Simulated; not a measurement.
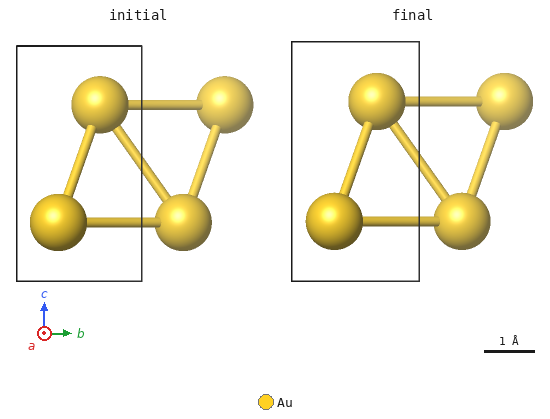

The structure of crystalline Au (built on the hcp type) (coarse preliminary run) before (left) and after (right) a relaxation, at one scale.

The picture is a ball-and-stick view of the cell of the calculation, repeated 1 × 2 × 1 with one cell outlined, seen along the a axis.

Method: DFT PBE, scalar-relativistic, plane waves, PAW. (plane-wave cutoff 600 eV; k-point mesh 8 × 8 × 4; occupations gaussian; smearing width 0.05 eV; no spin polarisation; cell and atoms relaxed; force threshold 0.03 eV/Å; at most 60 steps)

Question: What changed between the two?

Answer: No atom moves by more than 0.005 Å relative to the cell. The volume changes by +6.6 %, with a = b 2.885 → 2.950 Å (+2.3 %), c 4.712 → 4.800 Å (+1.9 %). Near-neighbour distances that change, for instance: Au–Au 2.885 → 2.950 Å. The space group stays P6_3/mmc (No. 194). The energy falls by 64.3 meV per cell of the calculation in 2 accepted moves (4 points after the start). All forces vanish by symmetry, so only the cell relaxes. The pressure goes from 9.87 to −0.11 GPa. The line search rejected the trial step at point 1 of the run. The SCF was repeated once at an unchanged geometry on a basis and grid sized afresh for the cell, which shifted the energy by less than 0.05 meV per cell of the calculation at most.

The PBE cell relaxation behind this (2 atoms in its input) took 4.8 s (wall time) on 2 threads (processor not recorded). The program was a development build.
